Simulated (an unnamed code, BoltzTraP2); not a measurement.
# Carriers in Li3SeF (invented, antiperovskite type)

Aim: where do the bands of Li3SeF (invented, antiperovskite type) have their extrema, how heavy are electrons and holes, and what Seebeck coefficient follows?

Calculated with the unnamed code; DFT PBEsol, scalar-relativistic, plane waves, PAW.

### Step 1. The starting structure

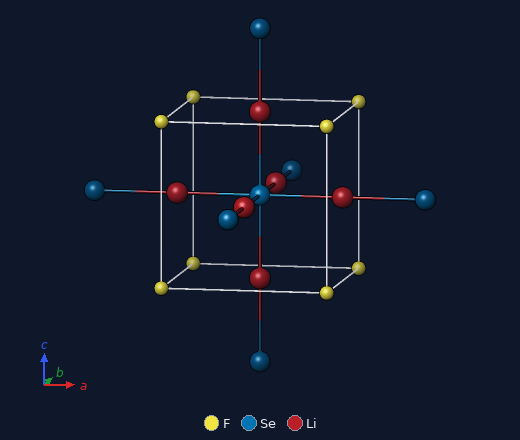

The cell as given, slightly off an axis (fluorine yellow, selenium blue, lithium red). Some periodic images of atoms are drawn too.

### Step 2. A first look on a coarse mesh

A coarse mesh with broad smearing shows cheaply whether there is a gap and how far the cell is from rest. The later settings follow from it.

Contents of input.yaml:

```yaml
crystal:
  lattice:
    - [5.48, 0.0, 0.0]
    - [0.0, 5.48, 0.0]
    - [0.0, 0.0, 5.48]
  atoms:
    - { symbol: F, position: [0.0, 0.0, 0.0] }
    - { symbol: Se, position: [0.5, 0.5, 0.5] }
    - { symbol: Li, position: [0.5, 0.5, 0.0] }
    - { symbol: Li, position: [0.5, 0.0, 0.5] }
    - { symbol: Li, position: [0.0, 0.5, 0.5] }
kpoints:
  mp_grid: { grid: [4, 4, 4] }
hamiltonian:
  xc: pbesol
scf:
  occupations: { method: gaussian, width: 0.1 }
output:
  forces: true
  stress: true
  eigenvalues: true
```

On the command line:

```
dft run input.yaml --threads 4 --pin off --max-ram 9216MiB --backend cpu --events-out ev --progress --plain --runs-dir out
```

Numbers of over 12 decimals in the logs are rounded to 6 here.

What it wrote:

```text
Engine: dft, x86_64-unknown-linux-gnu
Pseudopotentials: kind: paw
Pseudopotential: F, paw, valence charge 7, recommended cutoff 420 eV (normal), F.paw
Pseudopotential: Se, paw, valence charge 16, recommended cutoff 420 eV (normal), Se.paw
Pseudopotential: Li, paw, valence charge 3, recommended cutoff 420 eV (normal), Li.paw
Functional definition: PBEsol
  exchange = pbesol_x
  correlation = pbesol_c
Crystal: 5 atoms, lattice volume = 164.567 Å³
Basis set: ecut = 420 eV, 3191 PW (Γ), exchange–correlation on 80×80×80 points (8 copies of the dense FFT grid, shifted against one another)
Bands: 21, of which v1, the nominal top of the filled ones, is band 16 counted from 1 (15 counted from 0)
Symmetry: 48 space group operations
Space group: Pm-3m (ITA 221), of the structure as read, at distance tolerance 5.5e-5 Å
k-points: 10 of 64
Non-local potential: F, projectors of the file, l = 0: 2, l = 1: 2, l = 2: 1
Non-local potential: Se, projectors of the file, l = 0: 2, l = 1: 2, l = 2: 3, l = 3: 1
Non-local potential: Li, projectors of the file, l = 0: 3, l = 1: 2, l = 2: 1
PAW form: soft (Blöchl's): semilocal exchange-correlation on the pseudo side does not see the compensation charge
PAW frozen core: F, regenerated for the run's functional, and the local potential with it (the file was generated under x = pbe(κ = 0.804, μ = 0.219515), c = pbe(β = 0.066725))
PAW frozen core: Se, regenerated for the run's functional, and the local potential with it (the file was generated under x = pbe(κ = 0.804, μ = 0.219515), c = pbe(β = 0.066725))
PAW one-centre angular grid: F, 110 points (default); XC on 64 Gauss nodes
PAW one-centre angular grid: Se, 590 points (default); XC on 64 Gauss nodes
PAW one-centre angular grid: Li, 110 points (default); XC on 64 Gauss nodes
Initial density: superposition of atomic densities (neutral atoms: chi_scale 0, normalization atom), corrected by the library's trained network
Initial wavefunctions: pseudopotential atomic-orbital guess
Functional: x = pbesol(κ = 0.804, μ = 0.123457), c = pbesol(β = 0.046)
SCF iter   1: F=—  HF=-6836.178173 eV  |F-HF|=—  |Δ(HF+E_count)|=         —  Δρ=4.22e-3  dr2=4.88e-2  ethr=1.77e-3  ⟨swp⟩=5.8  Hψ=960  notcnv=0
preconditioner: auto → Resta (q_TF=auto, 2.077 Å⁻¹)  ε∞=3.3  [insulator: Δε(μ)=2.412 eV  Ē_g=7.185 eV  σ=0.100 eV  W_gap=1.00  n_scr=26 (ndim 8)  ℏωp=10.8 eV  f_vac=0.339  D(μ)=0.00/eV (n_scr^D=0)  ε∞_Penn≈3.3]
SCF iter   2: F=—  HF=-6836.167570 eV  |F-HF|=—  |Δ(HF+E_count)|=   1.06e-2  Δρ=2.60e-3  dr2=1.18e-2  ethr=1.52e-4  ⟨swp⟩=2.7  Hψ=394  notcnv=0  defer=10
SCF iter   3: F=—  HF=-6836.169257 eV  |F-HF|=—  |Δ(HF+E_count)|=   1.69e-3  Δρ=1.53e-3  dr2=6.22e-3  ethr=3.68e-5  ⟨swp⟩=2.0  Hψ=311  notcnv=0
automatic band count: iteration 3 solves 20 bands in place of 21: the levels show a gap, and the empty bands left out lie too high to hold charge; the band table lists the bands solved (type scf.n_extra_bands for more)
SCF iter   4: F=—  HF=-6836.170138 eV  |F-HF|=—  |Δ(HF+E_count)|=   8.81e-4  Δρ=7.53e-4  dr2=1.25e-3  ethr=1.94e-5  ⟨swp⟩=2.0  Hψ=274  notcnv=0
SCF iter   5: F=—  HF=-6836.170979 eV  |F-HF|=—  |Δ(HF+E_count)|=   8.41e-4  Δρ=2.15e-4  dr2=1.33e-4  ethr=3.90e-6  ⟨swp⟩=2.0  Hψ=280  notcnv=0
SCF iter   6: F=—  HF=-6836.171189 eV  |F-HF|=—  |Δ(HF+E_count)|=   2.10e-4  Δρ=7.50e-5  dr2=1.69e-5  ethr=4.16e-7  ⟨swp⟩=2.0  Hψ=358  notcnv=0
SCF iter   7: F=—  HF=-6836.171144 eV  |F-HF|=—  |Δ(HF+E_count)|=   4.49e-5  Δρ=2.08e-5  dr2=1.35e-6  ethr=5.29e-8  ⟨swp⟩=2.0  Hψ=260  notcnv=0
SCF iter   8: F=-6836.171149 eV  HF=-6836.171148 eV  |F-HF|=2.49e-7  |Δ(HF+E_count)|=   4.15e-6  Δρ=4.03e-6  dr2=5.79e-8  ethr=3.13e-10  ⟨swp⟩=4.2  Hψ=923  notcnv=0
SCF 1 converged in 8 iterations: F = -6836.171149 eV  dr2 = 5.79e-8
  greatest PAW one-centre occupation: 1.000 electrons in one spin orbital (limit 2), on the Se atom at site 1 (counted from 0), in its partial waves of l = 2
SCF converged after 8 iterations
Free energy (F): -6836.171149 eV
Harris-Foulkes:  -6836.171148 eV  (|F-HF|=2.49e-7)
Internal energy: -6836.171149 eV  (E = F + TS)
E sigma→0 (E₀):  -6836.171149 eV
Fermi energy:    -0.239249 eV
--- Per-component energies (eV) ---
  E_band       = -839.367821
  E_kinetic    = 381.971303
  E_local      = -4760.495187  (includes V_loc(G=0)·N_el)
  E_nonlocal   = -619.524860
  E_hartree    = 2138.738217
  E_xc         = -210.796674
  E_vxc        = -236.681875  (∫ρ·V_xc dr)
  E_paw        = -2119.435776  (= ΣΔE_a)
  E_vpaw       = 117.877442  (= ΣTr[D̂ρ^β])
  E_aug_tail   = 0.001419  (compensation charges beyond the density's cutoff)
  E_ewald      = -1647.680485
  E_core_change = 1.050893  (= ΣΔE_core)
  E_smearing   = -0.000000  (= −TS)
  E_closure    = 0.000000  (closes the sum)
  Σ components = -6836.171149   (vs F -6836.171149, Δ=0.00e0)
--- Forces (eV/Å), atoms counted from 1 ---
  atom   1  F     -0.00000000     0.00000000     0.00000000
  atom   2  Se     0.00000000    -0.00000000     0.00000000
  atom   3  Li     0.00000000     0.00000000    -0.00000000
  atom   4  Li     0.00000000    -0.00000000     0.00000000
  atom   5  Li     0.00000000     0.00000000     0.00000000
  max |Σ_I F_I| component: 3.78e-29 eV/Å
--- Stress (GPa, compression-positive) ---
       -4.586340      -0.000000       0.000000
       -0.000000      -4.586340       0.000000
        0.000000       0.000000      -4.586340
  P = ⅓ Tr σ = -4.5863 GPa (-45.863 kbar)
--- Band table (eV; the first three rows and the last of 10) ---
  k-point 0: bands = [... 12 lower, -2.5435, -1.3169, -1.3169, -1.3169, 0.8276, 3.8332, 3.8332, 5.5203]
  k-point 1: bands = [... 12 lower, -2.4995, -1.4001, -1.3330, -1.3330, 1.3594, 3.6467, 4.0494, 4.9000]
  k-point 2: bands = [... 12 lower, -2.4526, -1.4666, -1.3515, -1.3515, 2.1726, 3.0695, 4.4284, 4.4284]
  k-point 9: bands = [... 12 lower, -2.4626, -1.4452, -1.4452, -1.4452, 2.6510, 2.6510, 2.6510, 5.1587]
```

Run time: 0.35 s. Hardware: 4 threads of AMD EPYC 9R45, shared host; peak memory 0.46 GiB.

A gap read on the k-mesh alone can miss the band edges.

Numbers from this step:

* free energy: -6836.1711 eV
* pressure: -4.586 GPa
* energy per atom: -1367.2342 eV
* volume per atom: 32.91 Å³
* VBM k: 0, 0, 0
* CBM k: 0, 0, 0
* gap on the ground-state mesh: 2.144 eV
* direct gap on the ground-state mesh: 2.144 eV

The cell starts stretched (-4.6 GPa), and the mesh shows a gap of 2.14 eV.

### Step 3. Relaxation

Gaps and masses hang on the geometry, which is therefore relaxed at this level first.

input.yaml, the sections that differ from step 2:

```yaml
kpoints:
  mp_grid: { grid: [6, 6, 6] }
scf:
  occupations: { method: gaussian, width: 0.02 }
relax:
  adjacent_minimum: "off"
  f_tol: 0.005
  max_steps: 80
  cell: { stress_tol: 0.05 }
# crystal, hamiltonian, output: as in step 2
```

What it wrote:

```text
[...]
Crystal: 5 atoms, lattice volume = 164.567 Å³
Basis set: ecut = 420 eV, 3191 PW (Γ), exchange–correlation on 80×80×80 points (8 copies of the dense FFT grid, shifted against one another)
Bands: 21, of which v1, the nominal top of the filled ones, is band 16 counted from 1 (15 counted from 0)
Symmetry: 48 space group operations
[...]
k-points: 20 of 216
[...]
SCF iter   1: F=—  HF=-6836.177665 eV  |F-HF|=—  |Δ(HF+E_count)|=         —  Δρ=4.24e-3  dr2=4.91e-2  ethr=1.77e-3  ⟨swp⟩=6.3  Hψ=1903  notcnv=0
[...]
SCF iter   8: F=-6836.171110 eV  HF=-6836.171110 eV  |F-HF|=2.35e-7  |Δ(HF+E_count)|=   4.26e-6  Δρ=3.96e-6  dr2=5.39e-8  ethr=3.13e-10  ⟨swp⟩=7.2  Hψ=2053  notcnv=0
SCF 1 converged in 8 iterations: F = -6836.171110 eV  dr2 = 5.39e-8
[...]
relax step   1: F+E_penalty+E_count = -6836.17110988 eV  Δ(F+E_penalty+E_count) = +0.000e0 eV  max|allowed force component| = 3.454e-29 eV/Å  Δτ_max = 0.0000 Å  P = -4.587 GPa  Ω = 164.567 Å³  (8 SCF iters, dr2 threshold 1.00e-7 eV, accepted)
Crystal: 5 atoms, lattice volume = 141.653 Å³
Basis set: ecut = 420 eV, 2777 PW (Γ), exchange–correlation on 80×80×80 points (8 copies of the dense FFT grid, shifted against one another)
[...]
iter 1 solved again at ethr=2.43e-3 eV; its pass at ethr=3.10e-3 eV (dr2=7.77e-1 eV) is discarded
[...]
SCF iter   9: F=-6836.810456 eV  HF=-6836.810456 eV  |F-HF|=2.88e-8  |Δ(HF+E_count)|=   4.20e-7  Δρ=2.35e-6  dr2=1.20e-8  ethr=1.56e-9  ⟨swp⟩=7.7  Hψ=1862  notcnv=0
SCF 2 converged in 9 iterations: F = -6836.810456 eV  dr2 = 1.20e-8
relax step   2: F+E_penalty+E_count = -6836.81045555 eV  Δ(F+E_penalty+E_count) = -6.393e-1 eV  max|allowed force component| = 2.380e-30 eV/Å  Δτ_max = 0.0000 Å  P = -4.079 GPa  Ω = 141.653 Å³  energy of the carried Pulay correction = +1.303e-2 eV  (9 SCF iters, dr2 threshold 5.00e-7 eV, accepted)
Crystal: 5 atoms, lattice volume = 120.972 Å³
Basis set: ecut = 420 eV, 2373 PW (Γ), exchange–correlation on 80×80×80 points (8 copies of the dense FFT grid, shifted against one another)
[...]
SCF iter   9: F=-6837.279354 eV  HF=-6837.279354 eV  |F-HF|=4.69e-9  |Δ(HF+E_count)|=   3.45e-7  Δρ=3.17e-6  dr2=1.66e-8  ethr=1.56e-9  ⟨swp⟩=7.7  Hψ=1778  notcnv=0
SCF 3 converged in 9 iterations: F = -6837.279354 eV  dr2 = 1.66e-8
relax step   3: F+E_penalty+E_count = -6837.27935391 eV  Δ(F+E_penalty+E_count) = -4.689e-1 eV  max|allowed force component| = 5.999e-30 eV/Å  Δτ_max = 0.0000 Å  P = -2.761 GPa  Ω = 120.972 Å³  energy of the carried Pulay correction = +2.659e-2 eV  (9 SCF iters, dr2 threshold 5.00e-7 eV, accepted)
[...]
relax step   4: F+E_penalty+E_count = -6837.46585380 eV  Δ(F+E_penalty+E_count) = -1.865e-1 eV  max|allowed force component| = 8.250e-31 eV/Å  Δτ_max = 0.0000 Å  P = +0.208 GPa  Ω = 102.408 Å³  energy of the carried Pulay correction = +4.055e-2 eV  (8 SCF iters, dr2 threshold 5.00e-7 eV, accepted)
[...]
relax step   5: F+E_penalty+E_count = -6837.46549758 eV  Δ(F+E_penalty+E_count) = +3.562e-4 eV  max|allowed force component| = 1.124e-30 eV/Å  Δτ_max = 0.0000 Å  P = -0.052 GPa  Ω = 103.520 Å³  energy of the carried Pulay correction = +3.966e-2 eV  (7 SCF iters, dr2 threshold 1.08e-7 eV, accepted)
[...]
relax step   6: F+E_penalty+E_count = -6837.46570531 eV  Δ(F+E_penalty+E_count) = -2.077e-4 eV  max|allowed force component| = 2.925e-30 eV/Å  Δτ_max = 0.0000 Å  P = -0.003 GPa  Ω = 103.306 Å³  energy of the carried Pulay correction = +3.983e-2 eV  (6 SCF iters, dr2 threshold 6.72e-9 eV, accepted)
[...]
relax step   7: F+E_penalty+E_count = -6837.45923743 eV  Δ(F+E_penalty+E_count) = +6.468e-3 eV  max|allowed force component| = 5.772e-30 eV/Å  Δτ_max = 0.0000 Å  P = -0.129 GPa  Ω = 103.306 Å³  stress off target by 1.29e-1 GPa  SCF on the basis re-selected at this cell (its energy is not comparable with the rows above)  (7 SCF iters)
[...]
relax step   8: F+E_penalty+E_count = -6837.45991314 eV  Δ(F+E_penalty+E_count) = -6.757e-4 eV  max|allowed force component| = 5.654e-30 eV/Å  Δτ_max = 0.0000 Å  P = +0.009 GPa  Ω = 102.747 Å³  energy of the carried Pulay correction = +4.657e-4 eV  (6 SCF iters, dr2 threshold 4.13e-8 eV, accepted)
[...]
SCF iter   6: F=-6837.459450 eV  HF=-6837.459450 eV  |F-HF|=1.64e-11  |Δ(HF+E_count)|=  6.29e-10  Δρ=1.23e-7  dr2=1.56e-11  ethr=1.00e-12  ⟨swp⟩=4.0  Hψ=1376  notcnv=0
SCF 9 converged in 6 iterations: F = -6837.459450 eV  dr2 = 1.56e-11
relax step   9: F+E_penalty+E_count = -6837.45945012 eV  Δ(F+E_penalty+E_count) = +4.630e-4 eV  max|allowed force component| = 7.034e-30 eV/Å  Δτ_max = 0.0000 Å  P = +0.001 GPa  Ω = 102.747 Å³  stress off target by 1.16e-3 GPa  SCF on the basis re-selected at this cell (its energy is not comparable with the rows above)  (6 SCF iters)
[...]
SCF converged after 6 iterations
Free energy (F): -6837.459450 eV
[...]
Internal energy: -6837.459450 eV  (E = F + TS)
E sigma→0 (E₀):  -6837.459450 eV
Fermi energy:    1.767006 eV
[...]
--- Stress (GPa, compression-positive) ---
        0.001161       0.000000       0.000000
        0.000000       0.001161       0.000000
        0.000000       0.000000       0.001161
  P = ⅓ Tr σ = 0.0012 GPa (0.012 kbar)
--- Band table (eV; the first three rows and the last of 20) ---
  k-point 0: bands = [... 12 lower, -1.3150, -0.0590, -0.0590, -0.0590, 3.4676, 7.0695, 7.0695, 9.3559, ... 1 higher]
  k-point 1: bands = [... 12 lower, -1.2577, -0.1625, -0.0918, -0.0918, 3.8511, 6.9884, 7.1640, 8.4379, ... 1 higher]
  k-point 2: bands = [... 12 lower, -1.1264, -0.3401, -0.1739, -0.1739, 4.7829, 6.6812, 7.4263, 7.4745, ... 1 higher]
  k-point 19: bands = [... 12 lower, -0.8455, -0.4522, -0.4522, -0.4522, 4.8240, 4.8240, 4.8240, 9.5335, ... 1 higher]
--- Relaxed structure (7 steps of the walk, 7 accepted, 2 SCFs on fresh bases) ---
  F+E_penalty+E_count = -6837.45945012 eV   max|allowed force component| = 7.034e-30 eV/Å   (the final SCF, on the basis selected at the relaxed cell)
  cell:  # Å, volume = 102.7466 Å³
    - [4.683700, 0, 0]
    - [0, 4.683700, 0]
    - [0, 0, 4.683700]
  atoms:
    - { symbol: F, position: [0, 0, 0] }
    - { symbol: Se, position: [0.5, 0.500000, 0.500000] }
    - { symbol: Li, position: [0.5, 0.500000, 0] }
    - { symbol: Li, position: [0.5, 0, 0.500000] }
    - { symbol: Li, position: [0, 0.500000, 0.500000] }
```

Wall time 3.7 s (4 threads); peak memory 0.56 GiB; 12 s of CPU time.

Step by step:

| step | energy less that of the first step (eV) | largest force component (eV/Å) | pressure (GPa) | volume (Å³) |
| --- | --- | --- | --- | --- |
| 1 | 0.0000 | 0.0000 | -4.59 | 164.57 |
| 2 | -0.6393 | 0.0000 | -4.08 | 141.65 |
| 3 | -1.1082 | 0.0000 | -2.76 | 120.97 |
| 4 | -1.2947 | 0.0000 | 0.21 | 102.41 |
| 5 | -1.2944 | 0.0000 | -0.05 | 103.52 |
| 6 | -1.2946 | 0.0000 | 0.00 | 103.31 |
| 7* | -1.2881 | 0.0000 | -0.13 | 103.31 |
| 8 | -1.2888 | 0.0000 | 0.01 | 102.75 |
| 9* | -1.2883 | 0.0000 | 0.00 | 102.75 |

Relaxation steps marked * repeat the geometry before them on a plane-wave basis chosen anew for their cell, so energy and pressure can jump there.

The run keeps the 48 symmetry operations that it works with, so distortions that break them were not tested.

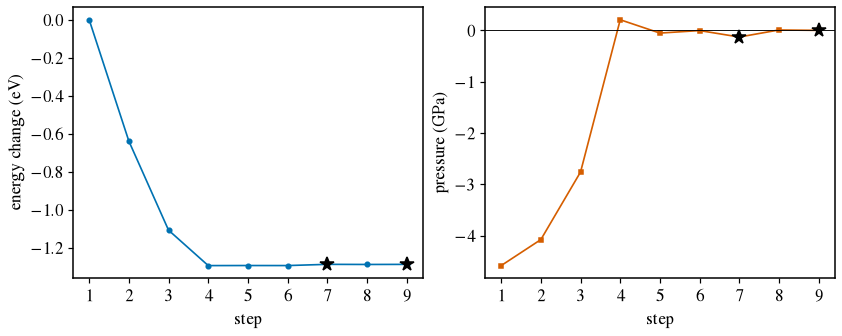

Energy and pressure along the relaxation. Stars mark steps on a basis chosen anew.

| cell as run | before | after | change |
| --- | --- | --- | --- |
| a (Å) | 5.480 | 4.684 | -14.5 % |
| b (Å) | 5.480 | 4.684 | -14.5 % |
| c (Å) | 5.480 | 4.684 | -14.5 % |
| volume (Å³/atom) | 32.91 | 20.55 | -37.6 % |

The relaxed structure:

```xyz
5
Lattice="4.6837 0.0000 0.0000 0.0000 4.6837 0.0000 0.0000 0.0000 4.6837" Properties=species:S:1:pos:R:3 pbc="T T T"
F     0.0000    0.0000    0.0000
Se    2.3419    2.3419    2.3419
Li    2.3419    2.3419    0.0000
Li    2.3419    0.0000    2.3419
Li    0.0000    2.3419    2.3419
```

Numbers from this step:

```yaml
free_energy: -6837.4595 eV
pressure: 0.001161 GPa
energy_per_atom: -1367.4919 eV
volume_per_atom: 20.55 Å³
vbm_k: 0, -0.5, -0.5
gap_on_the_ground_state_mesh: 3.401 eV
direct_gap_on_the_ground_state_mesh: 3.527 eV
```

The relaxation ends with a pressure of 0.00 GPa.

### Step 4. Relaxation

This relaxation starts from the cell in which the run before ended, with a plane-wave basis chosen for that cell.

Edit input.yaml of step 3 so:

```diff
@@ -2,5 +2,5 @@
   lattice:
-    - [5.48, 0.0, 0.0]
-    - [0.0, 5.48, 0.0]
-    - [0.0, 0.0, 5.48]
+    - [4.6837001709, 0.0, 0.0]
+    - [0.0, 4.6837001709, 0.0]
+    - [0.0, 0.0, 4.6837001709]
   atoms:
@@ -21,2 +21,6 @@
   eigenvalues: true
+  write_density: true
+  write_potential: true
+  elf: true
+  volumetric_format: npy
 relax:
```

What it wrote:

```text
[...]
Crystal: 5 atoms, lattice volume = 102.747 Å³
Basis set: ecut = 420 eV, 2007 PW (Γ), exchange–correlation on 64×64×64 points (8 copies of the dense FFT grid, shifted against one another)
Bands: 21, of which v1, the nominal top of the filled ones, is band 16 counted from 1 (15 counted from 0)
Symmetry: 48 space group operations
[...]
k-points: 20 of 216
[...]
--- Relaxed structure (1 steps of the walk, 1 accepted, 1 SCFs on fresh bases) ---
[...]
cell:  # Å, volume = 102.7466 Å³
    - [4.6837001709, 0.0, 0.0]
    - [0.0, 4.6837001709, 0.0]
    - [0.0, 0.0, 4.6837001709]
  atoms:
    - { symbol: F, position: [0.0, 0.0, 0.0] }
    - { symbol: Se, position: [0.5, 0.5, 0.5] }
    - { symbol: Li, position: [0.5, 0.5, 0.0] }
    - { symbol: Li, position: [0.5, 0.0, 0.5] }
    - { symbol: Li, position: [0.0, 0.5, 0.5] }
[key lines of the parts left out:]
SCF converged after 5 iterations
Free energy (F): -6837.459450 eV
Fermi energy:    1.767012 eV
P = ⅓ Tr σ = 0.0012 GPa (0.012 kbar)
```

Wall time 0.68 s (4 threads); peak memory 0.49 GiB.

Little changed from the start: no atom moved by 0.005 Å and no cell edge by 0.1 %.

(Part 1 of 3 ends here.)

[Launcher and loader lines and one remark on files are left out of these logs.]

[Logs are printed without paths, hosts, clocks, repeated set-up lines and the standing remarks that a program may print on its own settings, such as how far it seeks lower states.]

[Hosts, paths, dates, database ids (printed as entryN), source tags and the programs' standing remarks are cut or masked in the printed files.]
